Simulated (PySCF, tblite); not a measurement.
# C8H12N2: changes of charge, electronic excitations, part 2 of 2

tblite 0.8.0 and PySCF 2.14.0. Atoms count from 0. The steps go on from the part before.

## Step 9: Changes of charge: wB97X-D3(BJ)/ma-def2-SVP

This step combines the energies above: geometries from PBE0-D3(BJ)/def2-SVP, zero-point and thermal terms from GFN2-xTB.

What the job is given:

```
{"job": {"kind": "rx", "dirs": [1], "geom": {"xc": "PBE0", "basis": "def2-SVP", "d3": "d3bj", "grid": 1}, "level": {"xc": "wB97X", "basis": "ma-def2-SVP", "d3": "d3bj", "solvents": ["water"]}}, "charge": 0, "multiplicity": 1}
C     -2.557352    -0.246105     1.055942
N     -1.756033    -0.304231    -0.133990
C     -2.395378    -0.095850    -1.402361
C     -0.384851    -0.108042    -0.031155
C      0.424593     0.073970    -1.169626
C      1.801340     0.238766    -1.064900
C      2.449998     0.242222     0.176679
N      3.821430     0.463903     0.281599
C      1.646465     0.080711     1.312699
C      0.269312    -0.084384     1.216389
H     -3.605158    -0.449631     0.799218
H     -2.248155    -1.011582     1.787272
H     -2.514581     0.737649     1.567529
H     -1.986584    -0.770011    -2.173702
H     -3.465851    -0.321750    -1.311316
H     -2.295728     0.942019    -1.781994
H     -0.019690     0.085932    -2.164593
H      2.387754     0.378246    -1.977754
H      4.353038     0.201647    -0.539499
H      4.243633     0.090663     1.123032
H      2.109458     0.093763     2.303690
H     -0.299096    -0.200058     2.138948
```

Output (the driver's rows laid out field by field):

```text
ionisation and electron attachment, wB97X-D3(BJ)/ma-def2-SVP // PBE0-D3(BJ)/def2-SVP

row 1
  change                  oxidation
  charge                  1
  multiplicity            2
  vertical_ev             6.7234
  vertical_s2             0.78
  formula                 C8H12N2
  smiles                  CN(C)[C]1C=CC(=[NH2+])C=C1
  kept                    yes
  pieces                  1
  point_group             C2
  adiabatic_electronic_ev 6.3486
  adiabatic_ev            6.3475
  free_energy_ev          6.3473
  s2                      0.776
  bonds_moved             6 7 1.393 1.338; 1 3 1.389 1.349; 5 6 1.401 1.424; 6 8 1.401 1.424
  spin_on                 1 N 0.324; 7 N 0.218; 6 C 0.166; 9 C 0.086
  charge_moved            1 N 0.153; 7 N 0.136; 6 C 0.081
  vertical_back_ev        6.0939
  relaxation_parent_ev    0.2547
  relaxation_ion_ev       0.3748
  reorganisation_ev       0.6295
  solution                solvent water, absolute_potential_v 4.5281, solvation_parent_kj -33.13, solvation_ion_kj -208.66
```

Run time: 8.6 min. Hardware: 1 thread of AMD EPYC 7R43, shared host; peak memory 1.4 GiB.

Some single points behind these values are not shown above.

Energy taken up on oxidation, or given off on reduction (eV; adiabatic with zero-point energy):

| change | product | vertical | adiabatic | free energy | reorganisation | ⟨S²⟩ |
| --- | --- | --- | --- | --- | --- | --- |
| oxidation (multiplicity 2) | CN(C)[C]1C=CC(=[NH2+])C=C1 | 6.72 | 6.35 | 6.35 | 0.63 | 0.78 |

On oxidation to multiplicity 2 charge changes most on N1 (+0.15 e), N7 (+0.14 e), C6 (+0.08 e); the spin sits on N1 (0.32), N7 (0.22), C6 (0.17); the bond C6–N7 goes from 1.393 to 1.338 Å; the absolute potential is 4.53 V in water.

## Step 10: Electronic excitations: TDDFT PBE0/def2-SVPD

Settings changed since step 9:

```diff
@@ -1,2 +1,2 @@
-{"job": {"kind": "rx", "dirs": [1], "geom": {"xc": "PBE0", "basis": "def2-SVP", "d3": "d3bj", "grid": 1}, "level": {"xc": "wB97X", "basis": "ma-def2-SVP", "d3": "d3bj", "solvents": ["water"]}}, "charge": 0, "multiplicity": 1}
+{"job": {"kind": "uv", "xc": "PBE0", "basis": "def2-SVPD", "nstates": 6, "ntriplets": 0}, "charge": 0, "multiplicity": 1}
 C     -2.557352    -0.246105     1.055942
```

Level: TDDFT PBE0/def2-SVPD, vertical, gas phase, core orbitals frozen in the response.

What it wrote:

```text
coarse grid: 18256 points
cycle   1  E = -420.6872844507  dE =  1.481e+00  |g| = 4.360e-01  |ddm| = 1.537e+01
cycle   2  E = -420.6846202495  dE =  2.664e-03  |g| = 4.675e-01  |ddm| = 4.246e+00
cycle   3  E = -420.7411727770  dE = -5.655e-02  |g| = 4.388e-02  |ddm| = 1.963e+00
cycle   4  E = -420.7411998506  dE = -2.707e-05  |g| = 4.242e-02  |ddm| = 2.630e-01
cycle   5  E = -420.7416513714  dE = -4.515e-04  |g| = 7.530e-03  |ddm| = 1.229e-01
cycle   6  E = -420.7416634731  dE = -1.210e-05  |g| = 3.115e-03  |ddm| = 3.183e-02
cycle   7  E = -420.7416659669  dE = -2.494e-06  |g| = 6.828e-04  |ddm| = 1.044e-02
final grid: 176112 points
cycle   8  E = -420.7962088825  dE = -6.915e-05  |g| = 9.157e-03  |ddm| = 4.625e-01
cycle   9  E = -420.7962046075  dE =  4.275e-06  |g| = 1.019e-02  |ddm| = 8.571e-02
cycle  10  E = -420.7962309831  dE = -2.638e-05  |g| = 1.043e-03  |ddm| = 3.774e-02
cycle  11  E = -420.7962312149  dE = -2.318e-07  |g| = 3.608e-04  |ddm| = 4.252e-03
cycle  12  E = -420.7962312457  dE = -3.084e-08  |g| = 1.001e-04  |ddm| = 1.974e-03
cycle  13  E = -420.7962312477  dE = -1.946e-09  |g| = 5.416e-05  |ddm| = 4.782e-04
cycle  14  E = -420.7962312484  dE = -7.412e-10  |g| = 8.447e-06  |ddm| = 1.844e-04
converged SCF energy = -420.7962312484

Static polarisability (au): isotropic 118.530, principal 72.721 117.260 165.607

Singlet excitations
state   eV       nm        f      main configurations
  1   4.0396    306.9   0.04858   H->L 0.96
  2   4.6312    267.7   0.04093   H->L+1 0.88
  3   4.9123    252.4   0.02039   H->L+3 0.55, H->L+2 0.42
  4   5.1418    241.1   0.31470   H->L+2 0.45, H->L+3 0.39, H->L+1 0.09
  5   5.3288    232.7   0.00018   H->L+4 0.98
  6   5.6829    218.2   0.00991   H->L+5 0.95
```

It took 74 s on 1 thread of AMD EPYC 7R43, shared host; peak memory 1.2 GiB.

Frontier orbitals and where they lie:

| orbital | eV | atoms |
| --- | --- | --- |
| HOMO−3 | -9.03 | N7 24 %, C3 18 %, C6 10 % |
| HOMO−2 | -7.06 | N1 24 %, N7 22 %, C8 7 % |
| HOMO−1 | -6.97 | C5 20 %, C8 20 %, C4 20 % |
| HOMO | -4.88 | N1 22 %, N7 14 %, C6 12 % |
| LUMO | 0.02 | C5 18 %, C8 18 %, C9 18 % |
| LUMO+1 | 0.65 | C0 12 %, C2 12 %, C6 6 % |
| LUMO+2 | 0.86 | C6 13 %, C3 11 %, C2 7 % |

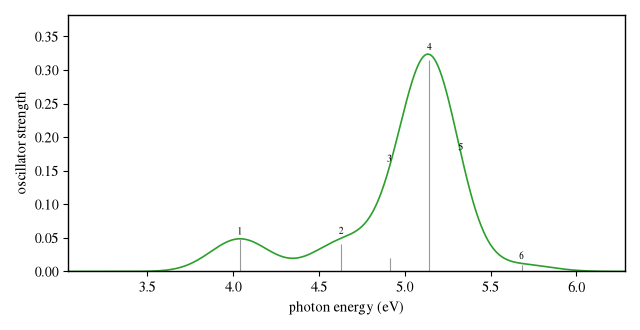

Absorption spectrum from the 6 singlet states computed; above the last one it falls off for lack of states. Lines are broadened to a width of 0.40 eV (Gaussian).

Ground-state properties from the same run:

| property | computed |
| --- | --- |
| dipole moment (D) | 0.95 |
| polarisability (Å³) | 17.56 |
| HOMO–LUMO gap (eV) | 4.90 |
| −ε(HOMO) (eV) | 4.88 |

## Step 11: Spectra of the species

Settings changed since step 10:

```diff
@@ -1,2 +1,2 @@
-{"job": {"kind": "uv", "xc": "PBE0", "basis": "def2-SVPD", "nstates": 6, "ntriplets": 0}, "charge": 0, "multiplicity": 1}
+{"job": {"kind": "rx", "dirs": [1], "geom": {"xc": "PBE0", "basis": "def2-SVP", "d3": "d3bj", "grid": 1}, "level": {"xc": "wB97X", "basis": "ma-def2-SVP", "d3": "d3bj", "solvents": ["water"]}, "spectra": true}, "charge": 0, "multiplicity": 1}
 C     -2.557352    -0.246105     1.055942
```

What it wrote:

```text
uv CN(C)c1ccc(N)cc1 +0: TDDFT PBE0/def2-SVPD, vertical, gas phase, core orbitals frozen in the response
```

Run time: 74 s. Hardware: 1 thread of AMD EPYC 7R43, shared host; peak memory 1.2 GiB.

This step only lists the spectra that were run on the species above.

## Step 12: Single point (C₈H₁₂N₂): wB97X-D3(BJ)/3-21G

Geometry: PBE0-D3(BJ)/def2-SVP.

Settings changed since step 11:

```diff
@@ -1,2 +1,2 @@
-{"job": {"kind": "rx", "dirs": [1], "geom": {"xc": "PBE0", "basis": "def2-SVP", "d3": "d3bj", "grid": 1}, "level": {"xc": "wB97X", "basis": "ma-def2-SVP", "d3": "d3bj", "solvents": ["water"]}, "spectra": true}, "charge": 0, "multiplicity": 1}
+{"job": {"kind": "sp", "xc": "wB97X", "basis": "3-21G", "d3": "d3bj", "grid": 2}, "charge": 0, "multiplicity": 1}
 C     -2.557352    -0.246105     1.055942
```

What it wrote:

```text
coarse grid: 18256 points
cycle   1  E = -419.3980510944  dE =  2.052e+00  |g| = 3.311e-01  |ddm| = 4.937e+00
cycle   2  E = -419.4288016095  dE = -3.075e-02  |g| = 1.609e-01  |ddm| = 6.831e-01
cycle   3  E = -419.4340933241  dE = -5.292e-03  |g| = 5.425e-02  |ddm| = 1.899e-01
cycle   4  E = -419.4348052631  dE = -7.119e-04  |g| = 1.134e-02  |ddm| = 7.537e-02
cycle   5  E = -419.4348346588  dE = -2.940e-05  |g| = 3.109e-03  |ddm| = 1.684e-02
cycle   6  E = -419.4348378902  dE = -3.231e-06  |g| = 1.030e-03  |ddm| = 6.404e-03
final grid: 176112 points
cycle   7  E = -419.4418241732  dE = -3.950e-05  |g| = 4.247e-03  |ddm| = 2.133e-02
cycle   8  E = -419.4418274998  dE = -3.327e-06  |g| = 2.809e-03  |ddm| = 7.114e-03
cycle   9  E = -419.4418292004  dE = -1.701e-06  |g| = 4.075e-04  |ddm| = 2.842e-03
cycle  10  E = -419.4418292413  dE = -4.090e-08  |g| = 2.244e-04  |ddm| = 7.708e-04
cycle  11  E = -419.4418292552  dE = -1.387e-08  |g| = 3.365e-05  |ddm| = 3.320e-04
cycle  12  E = -419.4418292556  dE = -4.902e-10  |g| = 1.628e-05  |ddm| = 7.643e-05
converged SCF energy = -419.4418292556
```

Wall time 8.8 s (1 thread of AMD EPYC 7R43, shared host); peak memory 0.78 GiB.

Energy -419.441829 Eh. This run belongs to a set with a faulty input, which the set's summary names.

## Step 13: Single point (C₈H₁₂N₂+ (doublet)): wB97X-D3(BJ)/3-21G

Geometry: PBE0-D3(BJ)/def2-SVP, that of another charge or spin state.

Settings changed since step 12:

```diff
@@ -1,2 +1,2 @@
-{"job": {"kind": "sp", "xc": "wB97X", "basis": "3-21G", "d3": "d3bj", "grid": 2}, "charge": 0, "multiplicity": 1}
+{"job": {"kind": "sp", "xc": "wB97X", "basis": "3-21G", "d3": "d3bj", "grid": 2}, "charge": 1, "multiplicity": 2}
 C     -2.557352    -0.246105     1.055942
```

What it wrote:

```text
final grid: 176112 points
cycle   1  E = -419.1960670784  dE = -1.816e-02  |g| = 1.532e-01  |ddm| = 4.943e-01
cycle   2  E = -419.1989754133  dE = -2.908e-03  |g| = 1.393e-01  |ddm| = 2.836e-01
cycle   3  E = -419.2071521752  dE = -8.177e-03  |g| = 2.029e-02  |ddm| = 1.466e-01
cycle   4  E = -419.2074629092  dE = -3.107e-04  |g| = 7.688e-03  |ddm| = 2.745e-02
cycle   5  E = -419.2075912560  dE = -1.283e-04  |g| = 3.929e-03  |ddm| = 2.319e-02
cycle   6  E = -419.2076245784  dE = -3.332e-05  |g| = 2.369e-03  |ddm| = 1.070e-02
cycle   7  E = -419.2076428227  dE = -1.824e-05  |g| = 1.472e-03  |ddm| = 8.610e-03
cycle   8  E = -419.2076531292  dE = -1.031e-05  |g| = 8.279e-04  |ddm| = 7.788e-03
cycle   9  E = -419.2076571715  dE = -4.042e-06  |g| = 2.650e-04  |ddm| = 6.623e-03
cycle  10  E = -419.2076575475  dE = -3.760e-07  |g| = 1.668e-04  |ddm| = 1.707e-03
cycle  11  E = -419.2076576140  dE = -6.656e-08  |g| = 8.713e-05  |ddm| = 6.236e-04
cycle  12  E = -419.2076576340  dE = -1.999e-08  |g| = 5.022e-05  |ddm| = 3.029e-04
cycle  13  E = -419.2076576404  dE = -6.396e-09  |g| = 1.482e-05  |ddm| = 3.160e-04
converged SCF energy = -419.2076576404
```

Run time: 18 s. Hardware: 1 thread of AMD EPYC 7R43, shared host; peak memory 0.81 GiB.

Energy -419.207658 Eh. This run belongs to a set with a faulty input, which the set's summary names.

## Step 14: Single point (C8H12N2): wB97X-D3(BJ)/3-21G

Geometry: PBE0-D3(BJ)/def2-SVP, that of another charge or spin state.

What the job is given:

```
{"job": {"kind": "sp", "xc": "wB97X", "basis": "3-21G", "d3": "d3bj", "grid": 2}, "charge": 0, "multiplicity": 1}
C     -2.549789    -0.317106     1.062118
N     -1.729590    -0.130517    -0.122735
C     -2.392298    -0.057145    -1.413915
C     -0.388433    -0.026045    -0.026794
C      0.431776     0.084180    -1.192972
C      1.792543     0.186447    -1.094717
C      2.436944     0.191313     0.175044
N      3.767723     0.292597     0.270288
C      1.626381     0.085274     1.340866
C      0.265875    -0.021278     1.244694
H     -3.576551    -0.541859     0.756365
H     -2.181410    -1.158654     1.666211
H     -2.563660     0.592455     1.684514
H     -2.162693    -0.941822    -2.029747
H     -3.475213    -0.015559    -1.260079
H     -2.089275     0.847706    -1.960464
H     -0.018998     0.075917    -2.184390
H      2.395413     0.261115    -2.002709
H      4.350073     0.366418    -0.554709
H      4.232294     0.294300     1.169926
H      2.099318     0.093697     2.325565
H     -0.316230    -0.090815     2.162536
```

What it wrote:

```text
coarse grid: 18256 points
cycle   1  E = -419.3946280766  dE =  2.109e+00  |g| = 3.318e-01  |ddm| = 4.965e+00
cycle   2  E = -419.4249641521  dE = -3.034e-02  |g| = 1.584e-01  |ddm| = 7.002e-01
cycle   3  E = -419.4303757893  dE = -5.412e-03  |g| = 5.079e-02  |ddm| = 1.921e-01
cycle   4  E = -419.4310126654  dE = -6.369e-04  |g| = 1.314e-02  |ddm| = 7.549e-02
cycle   5  E = -419.4310509137  dE = -3.825e-05  |g| = 2.624e-03  |ddm| = 1.740e-02
cycle   6  E = -419.4310531861  dE = -2.272e-06  |g| = 1.090e-03  |ddm| = 5.347e-03
final grid: 176112 points
cycle   7  E = -419.4378998693  dE = -4.022e-05  |g| = 4.342e-03  |ddm| = 2.161e-02
cycle   8  E = -419.4379032510  dE = -3.382e-06  |g| = 2.881e-03  |ddm| = 7.018e-03
cycle   9  E = -419.4379050076  dE = -1.757e-06  |g| = 3.966e-04  |ddm| = 2.819e-03
cycle  10  E = -419.4379050447  dE = -3.714e-08  |g| = 2.274e-04  |ddm| = 7.008e-04
cycle  11  E = -419.4379050577  dE = -1.291e-08  |g| = 3.499e-05  |ddm| = 3.003e-04
cycle  12  E = -419.4379050580  dE = -3.865e-10  |g| = 1.377e-05  |ddm| = 5.854e-05
converged SCF energy = -419.4379050580
```

Wall time 8.8 s (1 thread of AMD EPYC 7R43, shared host); peak memory 0.78 GiB.

Energy -419.437905 Eh. This run belongs to a set with a faulty input, which the set's summary names.

## Step 15: Changes of charge: wB97X-D3(BJ)/3-21G

This step combines the energies above: geometries from PBE0-D3(BJ)/def2-SVP, zero-point and thermal terms from GFN2-xTB.

What the job is given:

```
{"job": {"kind": "rx", "dirs": [1], "geom": {"xc": "PBE0", "basis": "def2-SVP", "d3": "d3bj", "grid": 1}, "level": {"xc": "wB97X", "basis": "3-21G", "d3": "d3bj"}}, "charge": 0, "multiplicity": 1}
C     -2.557352    -0.246105     1.055942
N     -1.756033    -0.304231    -0.133990
C     -2.395378    -0.095850    -1.402361
C     -0.384851    -0.108042    -0.031155
C      0.424593     0.073970    -1.169626
C      1.801340     0.238766    -1.064900
C      2.449998     0.242222     0.176679
N      3.821430     0.463903     0.281599
C      1.646465     0.080711     1.312699
C      0.269312    -0.084384     1.216389
H     -3.605158    -0.449631     0.799218
H     -2.248155    -1.011582     1.787272
H     -2.514581     0.737649     1.567529
H     -1.986584    -0.770011    -2.173702
H     -3.465851    -0.321750    -1.311316
H     -2.295728     0.942019    -1.781994
H     -0.019690     0.085932    -2.164593
H      2.387754     0.378246    -1.977754
H      4.353038     0.201647    -0.539499
H      4.243633     0.090663     1.123032
H      2.109458     0.093763     2.303690
H     -0.299096    -0.200058     2.138948
```

Output (the driver's rows laid out field by field):

```text
ionisation and electron attachment, wB97X-D3(BJ)/3-21G // PBE0-D3(BJ)/def2-SVP

row 1
  change                  oxidation
  charge                  1
  multiplicity            2
  vertical_ev             6.3721
  vertical_s2             0.78
  formula                 C8H12N2
  smiles                  CN(C)[C]1C=CC(=[NH2+])C=C1
  kept                    yes
  pieces                  1
  point_group             C2
  adiabatic_electronic_ev 5.8583
  adiabatic_ev            5.8572
  free_energy_ev          5.857
  s2                      0.777
  bonds_moved             6 7 1.393 1.338; 1 3 1.389 1.349; 5 6 1.401 1.424; 6 8 1.401 1.424
  spin_on                 1 N 0.337; 7 N 0.239; 6 C 0.142; 9 C 0.081
  charge_moved            1 N 0.145; 7 N 0.123
  vertical_back_ev        5.7515
  relaxation_parent_ev    0.1068
  relaxation_ion_ev       0.5139
  reorganisation_ev       0.6207
```

Wall time 55 s (1 thread of AMD EPYC 7R43, shared host); peak memory 0.81 GiB.

Some single points behind these values are not shown above.

What is wrong: the input is at fault (the basis is minimal or nearly so), so its values are no properties of the molecule.

## Step 16: What came out

The summary covers parts 1 to 2.

```
                                    quantity                                value
   strongest single infrared mode (GFN2-xTB)                1525 cm⁻¹, 375 km/mol
                zero-point energy (GFN2-xTB)                       115.7 kcal/mol
                                 point group                                   Cs
        rotational constants (main isotopes)                 3.48, 0.79, 0.65 GHz
ionisation energy (wB97X-D3(BJ)/ma-def2-SVP)  vertical 6.72 eV, adiabatic 6.35 eV
             lowest singlet (PBE0/def2-SVPD)          4.04 eV (307 nm), f = 0.049
    brightest single state of those computed          state 4, 5.14 eV, f = 0.315
                                        runs   0 failed, 1 ended on unsound input
```

**Reading.** All 60 modes are real, so the xTB geometry is a minimum. The strongest single mode, at 1525 cm⁻¹, is spread over many atoms; the largest shares are those of H18, H19. GFN2-xTB is a fitted tight-binding method: band positions and strengths are rough. Its intensities can rank the bands wrongly. The optimisation took 4 steps and gained 0.067 eV; among the close pairs (by a distance rule), C0–H11 changed most, from 1.090 to 1.103 Å (PBE0/def2-SVP). At wB97X-D3(BJ)/ma-def2-SVP, relaxation with the zero-point term after oxidation moves the energy taken up from 6.72 eV (vertical) to 6.35 eV (adiabatic, with zero-point energy). The lowest singlet, at 4.04 eV, is HOMO→LUMO 0.96 and is weak; of the 6 states computed, the strongest absorption comes from state 4 at 5.14 eV. States above −ε(HOMO) lie where TDDFT describes them poorly and they hang on the basis; the brightest is among them.
